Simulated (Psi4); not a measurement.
# PBE/6-31G(d) (spherical functions) run of C3H4F2 (SMILES C/C(F)=C\F)

What is the vertical ionisation energy of C3H4F2 at PBE/6-31G* (spherical functions)? 

Program for the calculation: Psi4 1.11.

1 further run of the same task is left out (set aside as unsound or not needed).

## Step 1: The structure to begin with

C3H4F2 has 9 atoms, charge 0, and is taken as a singlet. As SMILES, `C/C(F)=C\F`. The coordinates come from a PBE0-D4/def2-TZVP relaxation.

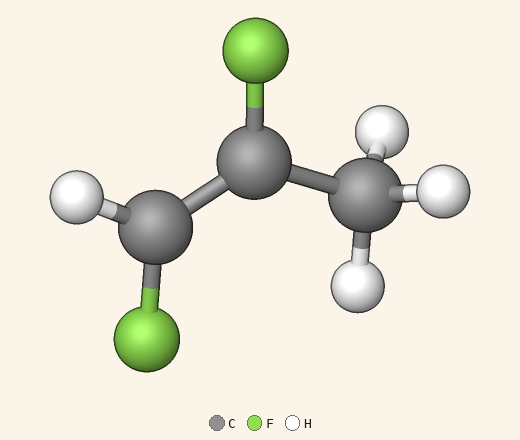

Viewed from a chosen angle; carbon grey, fluorine green, hydrogen white.

## Step 2: Energy and forces at PBE/6-31G(d) (spherical functions)

The input, input.in:

```
memory 2200 MB

molecule system {
  C
  C 1 R2
  F 2 R3 1 A3
  C 2 R4 3 A4 1 D4
  F 4 R5 2 A5 3 D5
  H 1 R6 2 A6 4 D6
  H 1 R7 6 A7 2 D7
  H 1 R8 6 A8 7 D8
  H 4 R9 2 A9 3 D9

  R2 = 1.475545
  R3 = 1.345748
  A3 = 114.44347
  R4 = 1.322829
  A4 = 117.1421
  D4 = -179.99982
  R5 = 1.339409
  A5 = 120.89604
  D5 = -179.99975
  R6 = 1.088903
  A6 = 110.27073
  D6 = 0.06328
  R7 = 1.093322
  A7 = 109.00429
  D7 = 121.28597
  R8 = 1.093431
  A8 = 109.00441
  D8 = 117.43614
  R9 = 1.081599
  A9 = 124.54703
  D9 = 0.00456
  units angstrom
  symmetry c1
}

set {
  reference            rks
  puream               true
  e_convergence        1e-09
  d_convergence        1e-08
  scf_type             pk
  dft_radial_points    99
  dft_spherical_points 590
}

e_tot, wfn = gradient("pbe/6-31G*", return_wfn=True)
oeprop(wfn, "MULLIKEN_CHARGES", "MAYER_INDICES", "LOWDIN_CHARGES", title="PBE")
print_variables()
```

Run with:

```bash
psi4 -n 1 input.in input.out
```

input.out:

```text
[...]
  Running in c1 symmetry.
[...]
  Nuclear repulsion =  172.975190495798955
[...]
  Multiplicity = 1
[...]
  Nalpha       = 20
  Nbeta        = 20
[...]
    Number of basis functions: 78
[...]
   @RKS iter   1:  -315.75770174324856   -1.00853e-01   9.02801e-03 ADIIS/DIIS
[...]
   @RKS iter  12:  -316.01677053936862   -4.71800e-12   7.19983e-09 DIIS
[...]
  @RKS Final Energy:  -316.01677053936862
   => Energetics <=
    Nuclear Repulsion Energy =            172.9751904957989552
    One-Electron Energy =                -778.3311232070896040
    Two-Electron Energy =                 327.7153975866366409
    DFT Exchange-Correlation Energy =     -38.3762354147146709
    Empirical Dispersion Energy =           0.0000000000000000
    VV10 Nonlocal Energy =                  0.0000000000000000
    Total Energy =                       -316.0167705393686219
[...]
 Multipole Moments:
 ------------------------------------------------------------------------------------
     Multipole            Electronic (a.u.)      Nuclear  (a.u.)        Total (a.u.)
 ------------------------------------------------------------------------------------
 L = 1.  Multiply by 2.5417464519 to convert [e a0] to [Debye]
 Dipole X            :         -0.0002082            0.0002016           -0.0000066
 Dipole Y            :          0.8614702           -0.9207220           -0.0592518
 Dipole Z            :          4.1998029           -4.4237966           -0.2239937
 Magnitude           :                                                    0.2316980
[...]
  -Total Gradient:
     Atom            X                  Y                   Z
    ------   -----------------  -----------------  -----------------
       1       -0.000057237892    -0.001392116416    -0.000269142620
       2       -0.000005127853     0.008296979201     0.008642396443
       3        0.000004196834     0.014778840430    -0.006080748743
       4       -0.000004177747    -0.007745456306    -0.009086660719
       5       -0.000000374311    -0.015232070270     0.004664470059
       6       -0.000003887132    -0.006887631801     0.003107470826
       7        0.005697182244     0.003552563225     0.003597794035
       8       -0.005632389694     0.003525563789     0.003568257929
       9        0.000001819634     0.001106745552    -0.008108860335
[...]
  Mulliken Charges: (a.u.)
   Center  Symbol    Alpha    Beta     Spin     Total
       1     C     3.29306  3.29306  0.00000 -0.58612
       2     C     2.82126  2.82126  0.00000  0.35748
       3     F     4.63805  4.63805  0.00000 -0.27609
       4     C     2.97987  2.97987  0.00000  0.04026
       5     F     4.62853  4.62853  0.00000 -0.25706
       6     H     0.40433  0.40433  0.00000  0.19133
       7     H     0.40487  0.40487  0.00000  0.19026
       8     H     0.40489  0.40489  0.00000  0.19021
       9     H     0.42513  0.42513  0.00000  0.14974
   Total alpha = 20.00000, Total beta = 20.00000, Total charge = -0.00000
[...]
```

Run time: 15 s. Hardware: 1 thread of Intel Xeon 6975P-C (Granite Rapids), shared host; peak memory 1.3 GiB.

## Step 3: The doublet cation: the energy at UPBE/6-31G(d) (spherical functions)

The input, job.in:

```
memory 2.2 GB

molecule system {
  1 2
  C     -0.083600    -0.905600    -0.707100
  C      0.463600     0.193800     0.110900
  F      1.803900     0.306600     0.067200
  C     -0.190800     1.061800     0.864700
  F     -1.525900     1.018200     0.962800
  H     -1.168900    -0.934100    -0.623300
  H      0.324300    -1.864700    -0.376800
  H      0.189000    -0.770100    -1.757300
  H      0.276900     1.847900     1.441900
  units angstrom
  symmetry c1
}

set {
  reference uks
  puream true
  e_convergence 1e-09
  d_convergence 1e-08
  scf_type pk
  dft_radial_points 99
  dft_spherical_points 590
  maxiter 100
}

e_tot, wfn = energy("pbe/6-31G*", return_wfn=True)
```

Run with:

```bash
psi4 -n 1 job.in job.out
```

job.out:

```text
[...]
  Running in c1 symmetry.
[...]
  Nuclear repulsion =  172.975178843140895
[...]
  Multiplicity = 2
[...]
  Nalpha       = 20
  Nbeta        = 19
[...]
    Number of basis functions: 78
[...]
   @UKS iter   1:  -315.49458096536472    1.62268e-01   7.76957e-03 DIIS/ADIIS
[...]
   @UKS iter  14:  -315.68421968903681   -1.13687e-12   3.70652e-09 DIIS
[...]
   @S^2 Observed:                7.513001380E-01
[...]
    Orbital Energies [Eh]
    ---------------------
    Alpha Occupied:
       1A    -24.579217     2A    -24.567281     3A    -10.288760
       4A    -10.280826     5A    -10.126361     6A     -1.408733
       7A     -1.398005     8A     -1.019001     9A     -0.908212
      10A     -0.802978    11A     -0.761010    12A     -0.736198
      13A     -0.708164    14A     -0.665410    15A     -0.664067
      16A     -0.609058    17A     -0.598334    18A     -0.588847
      19A     -0.568417    20A     -0.506696
    Alpha Virtual:
      21A     -0.301063    22A     -0.225277    23A     -0.124750
      24A     -0.106222    25A     -0.076629    26A     -0.059432
[...]
  @UKS Final Energy:  -315.68421968903681
   => Energetics <=
    Nuclear Repulsion Energy =            172.9751788431408954
    One-Electron Energy =                -767.2797876687345706
    Two-Electron Energy =                 316.5942619094574866
    DFT Exchange-Correlation Energy =     -37.9738727729005348
    Empirical Dispersion Energy =           0.0000000000000000
    VV10 Nonlocal Energy =                  0.0000000000000000
    Total Energy =                       -315.6842196890368086
[...]
 Multipole Moments:
 ------------------------------------------------------------------------------------
     Multipole            Electronic (a.u.)      Nuclear  (a.u.)        Total (a.u.)
 ------------------------------------------------------------------------------------
 L = 1.  Multiply by 2.5417464519 to convert [e a0] to [Debye]
 Dipole X            :          0.7299646           -0.7884857           -0.0585211
 Dipole Y            :          3.3473788           -3.5230052           -0.1756264
 Dipole Z            :          2.5839892           -2.7174307           -0.1334415
 Magnitude           :                                                    0.2282016
[...]
```

Run time: 19 s. Hardware: 1 thread of Intel Xeon 6975P-C (Granite Rapids), shared host; peak memory 1.3 GiB.

## Step 4: Results

At PBE/6-31G* (spherical functions):

| quantity | value |
| --- | --- |
| singlet C3H4F2: total energy | -316.01677 Eh |
| singlet C3H4F2: dipole moment | 0.59 D |
| singlet C3H4F2: HOMO energy | -5.31 eV |
| singlet C3H4F2: LUMO energy | 0.14 eV |
| singlet C3H4F2: HOMO–LUMO gap | 5.45 eV |
| singlet C3H4F2: largest force on an atom | 0.822 eV/Å |
| doublet cation: total energy | -315.68422 Eh |
| doublet cation: HOMO energy (highest over α and β) | -13.79 eV |
| doublet cation: LUMO energy (lowest over α and β) | -12.73 eV |
| doublet cation: ⟨S²⟩ | 0.751 |
| vertical ionisation energy (to the doublet cation) | 9.049 eV |

What this shows: The vertical ionisation energy comes to 9.05 eV (873 kJ/mol). The largest force (singlet C3H4F2) is 0.82 eV/Å: the shape isn't a stationary point for this species at this level. −ε(HOMO) before ionisation, 5.31 eV, is 3.74 eV below this ionisation energy. Mulliken charges (singlet C3H4F2) run from -0.59 on C1 to +0.36 on C2.
